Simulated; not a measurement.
# Single-point calculation, with input and output: Cu

The run: single-point calculation of Cu (Im-3m, 1 atom in the cell). Method and program: DFT, PBE, all-electron datasets made for the crystal.

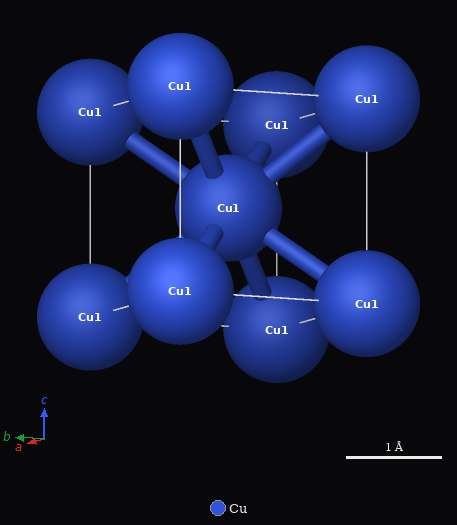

**Figure 1.** The structure (ball-and-stick view of the cell 2 times as large as that of the calculation, set on its symmetry axes, seen at an oblique angle; atoms are numbered from 1 in the order of the input).

## Input file
```yaml
crystal:
  lattice:
    - [-1.0888450767, 1.0888450767, 1.0888450767]
    - [1.0888450767, -1.0888450767, 1.0888450767]
    - [1.0888450767, 1.0888450767, -1.0888450767]
  atoms:
    - { symbol: Cu, position: [0.0, 0.0, 0.0] }
  symmetry: { detect: false }
kpoints:
  mp_grid: { grid: [18, 18, 18], shift: [0.5, 0.5, 0.5] }
scf:
  occupations: { method: fermi_dirac, width: 0.1 }
  n_extra_bands: 8
hamiltonian:
  xc: pbe
  pseudopotentials: { kind: all_electron, datasets: crystal }
output:
  forces: true
  stress: true
  eigenvalues: true
```

Launched with:
```bash
dft run input.yaml --threads 1 --pin off --max-ram 2048MiB --backend cpu --events-out ev --progress --plain --runs-dir out
```

## The program's output
```
hamiltonian.pseudopotentials.datasets: crystal makes datasets for this crystal and solves the spheres of its atoms anew in each pass: cutoff 760.0 eV, the density's 3040.0 eV; recipe d3fbd8cc9695.33, for an error of 0.50 meV an atom under PBE, 0.5 meV for the cell; an energy difference from a run of another recipe may be off by several times the error for the cell, under r2SCAN by more, where some 0.1 meV an atom stays at smaller errors; Cu in spheres of 0.942 Å, 11 of its electrons in bands, 8 on its site; only band paths and densities of states list, in semicore columns, the levels of the semicore shells that are solved separately: 3s of Cu, 3p of Cu
scf.n_extra_bands = 8 over 6 filled bands (N_el = 11.0): the run solves 14 bands
Engine: dft, x86_64-unknown-linux-gnu
Pseudopotentials: kind: all_electron
Pseudopotential: Cu, paw, valence charge 19, recommended cutoff 760 eV (normal), crystal/all_electron/pbe/scalar/gaussian/Cu, Koelling and Harmon's equation, gaussian nucleus
Functional definition: PBE
  parameter kappa = 0.804
  parameter beta = 0.06672455060314922
  exchange = pbe_x(kappa = kappa, mu = beta*pi^2/3)
  correlation = pbe_c(beta = beta)
Error: memory limit exceeded: the `scf loop` phase needs 3.17 GiB against the run's memory maximum of 2.00 GiB; largest carriers: site augmentations 2.26 GiB, ion tables 0.40 GiB, unmodelled-tail allowance 0.28 GiB, wavefunctions 0.15 GiB, plane-wave basis 0.05 GiB; this run sums exchange and correlation above basis.xc_grid: 1 (its plan line states the level, which a resume's fixed deck keeps): xc box scratch, where this phase holds it, is freed by typing basis.xc_grid: 1 where that is served, the dense box, on which forces and the stress change with where the atoms sit on the grid; above 1 it holds sets of fields, each of the dense FFT grid's size, one where xc_sum_sets_ram_shed is told, and more where that grid is small for the threads, which a lower --threads can ease, or where more sets divide its points along the first axis more evenly among the threads; basis.xc_grid: 2 can take less where it holds more than four sets; beside a kernel that the sum folds it holds no such fields, which stand under nonlocal-correlation fold; on files that bring a core charge a lower level frees more under converged xc re-evaluation or converged xc re-evaluation excess, where this phase holds it, and far more under ion tables or, behind the SCF, source scf tables, which hold that charge on the exchange–correlation grid, the cube of the level in points for each point of the dense grid (where the key is left out runs that use forces, runs that use the stress, dielectric runs by a finite field, finite-displacement phonons, runs of phonons.displacement_patterns under a GGA or a meta-GGA, phonons by method: dfpt, dielectric runs by the response, runs on support functions, runs on PAW files under a meta-GGA or a hybrid on one, runs at kind: all_electron or under a hybrid on a GGA, runs under a text's formulas of a gradient, and runs on PAW files that evaluate rPW86 or Becke's exchange or LYP's correlation can take a finer level, which can go by the root key accuracy; a number is taken as typed; a frozen pass over a finer state takes that state's level too); a lower level also moves a phonon response's frequencies, a U that a linear-response series measures and a field's Born charges, by the response (dielectric, § Limitations, in the input reference) or by a finite field; with basis.ecutrho_ratio left out a phonons.method: dfpt run under a GGA can take a denser grid at level 1, and more memory; under checkpoint.post_process_only, output.atomic_orbital_hamiltonian's pass stands at its saved state's level: that level is lowered only in the run that saves the state, and a lower --threads takes less chiefly on a dense grid that is small for the threads; wavefunction blocks cannot be spilled: a run that solves its atoms' spheres anew in each pass reads every wavefunction block at once
with nothing else changed it takes a maximum of at least 3.17 GiB, with nothing to spare, and 3.49 GiB leaves up to a tenth: --max-ram 3.49GiB where that set the maximum, else more of the term that did, and with no share typed, where 3.49 GiB is over 0.88 of the host's memory or its container's limit, a share of 0.88 or more that holds the maximum too (--max-ram-frac F), where one does; The budget is ten elevenths of this run's memory maximum, which was set by `override`, `--max-ram`. Only more of that lifts it, as far as the next of its terms, where there is one: `probe`, the memory found free on the host or within its container's limit (plus what this process already holds); `hard-limit-fraction`, `--max-ram-frac`'s share of the host's memory or its container's limit, at most the whole. Or run on fewer --threads (every phase holds memory for each worker), or reduce the deck (k-points, bands, cutoff, basis.xc_grid; a resume cannot: its deck is fixed); --dry-run prints the memory plan (there is none under scf.eigensolver.kind: dense, nor of a phonons: deck that is refused for the q-mesh of its integrals; under relax.cell it leaves out what runs after the relaxation; the manual's page Python interface lists what else it leaves out, under The engine at run.memory_plan())
```

## Outcome

| quantity | value |
| --- | --- |
| outcome | refused by the program |
| space group (tolerance 0.01 Å) | Im-3m (229) |
| hardware | 1 thread of Intel Xeon (Granite Rapids), 64 GiB of memory available, shared host |

## What went wrong

Settings chosen away from the usual ones: kpoints.mp_grid.shift = [0.5, 0.5, 0.5], crystal.symmetry = {"detect": false}, scf.n_extra_bands = 8. The program refused the input: “memory limit exceeded: the `scf loop` phase needs 3.17 GiB against the run's memory maximum of 2.00 GiB; largest carriers: site augmentations 2.26 GiB, ion tables 0.40 GiB, unmodelled-tail allowance 0.28 GiB, wavefunctions 0.15 GiB, plane-wave basis 0.05 GiB …”

Time and hardware: the run behind this lasted 0.65 s of wall time on one thread of Intel Xeon 6975P-C (Granite Rapids). The machine was shared, so the time is rough. The program was a development build.
